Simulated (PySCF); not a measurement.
## Electronic structure of SnI (doublet) in real space

```json
{"atom": "Sn", "x (Å)": "0.0000", "y (Å)": "0.0000", "z (Å)": "-1.4094"}
{"atom": "I", "x (Å)": "0.0000", "y (Å)": "0.0000", "z (Å)": "1.3316"}
```

Core potentials replace the inner electrons of Sn and I.

Theory: PBE0/def2-SVP, non-relativistic Hamiltonian with scalar-relativistic core potentials where named, at a bond length of 2.741 Å (PySCF).

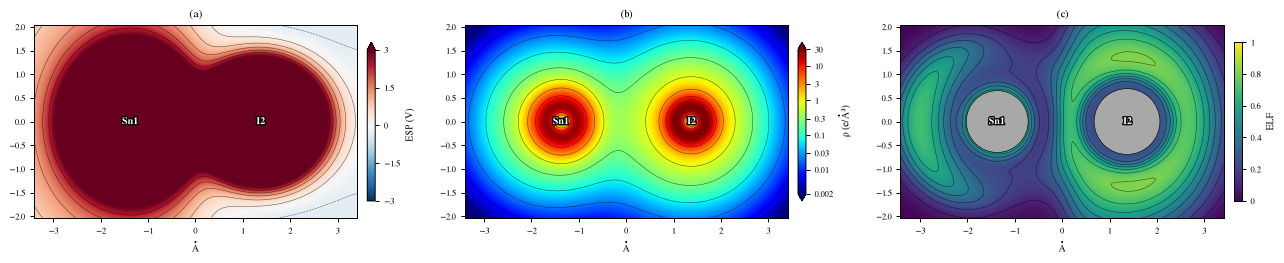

Figure 1. (a) molecular electrostatic potential; (b) electron density; (c) electron localisation function on a plane that holds the molecular axis. Grey discs cover the atomic cores in the ELF map.

> What does the map show?

Atoms in the plane: Sn and I.
Sn–I (2.74 Å): ρ is about 0.41 e/Å³ halfway; the ELF peaks at about 0.70 in the valence shell of I, 1.2 Å from its nucleus, and drops to about 0.15 between the two atoms.
The ELF also peaks beside I2, away from the bonds: non-bonding electrons, paired or unpaired.
In this plane, outside the dense part of the molecule, the potential is most negative (−0.4 V) near I2.

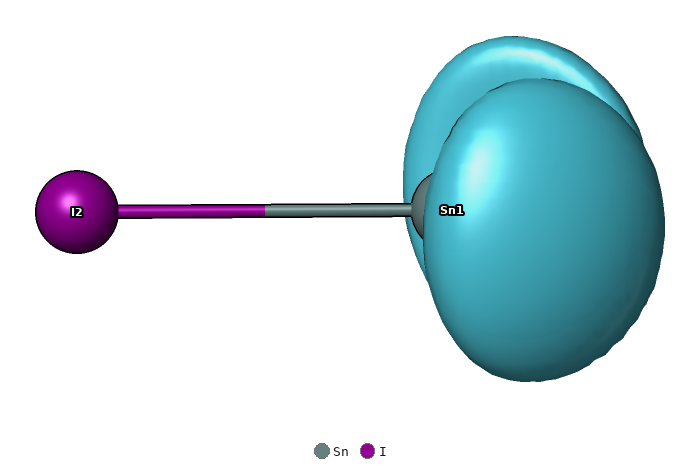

Figure 2. Isosurface of the ELF at 0.9 (cyan), seen from one side. Only the valence region is drawn (cores and ρ < 0.01 e/Å³ removed).

> Identify the bonds, lone pairs and shells in this picture.

The surface consists of two lobes on Sn, pointing away from the bonds (non-bonding electrons).

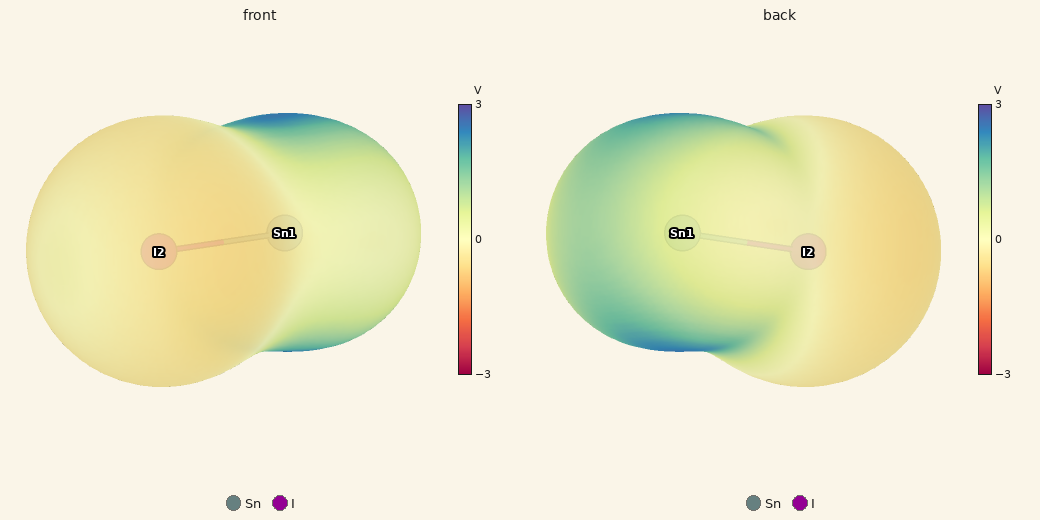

Figure 3. The molecular electrostatic potential painted on the density surface at 0.002 e/bohr³, seen from the front and from behind; red is negative and blue positive.

> Which sites attract a positive test charge, and which a negative one?

A positive charge is drawn to the negative regions and a negative charge to the positive ones. The most negative region (about −0.6 V) lies over I2, the most positive (about +2.5 V) over Sn1.
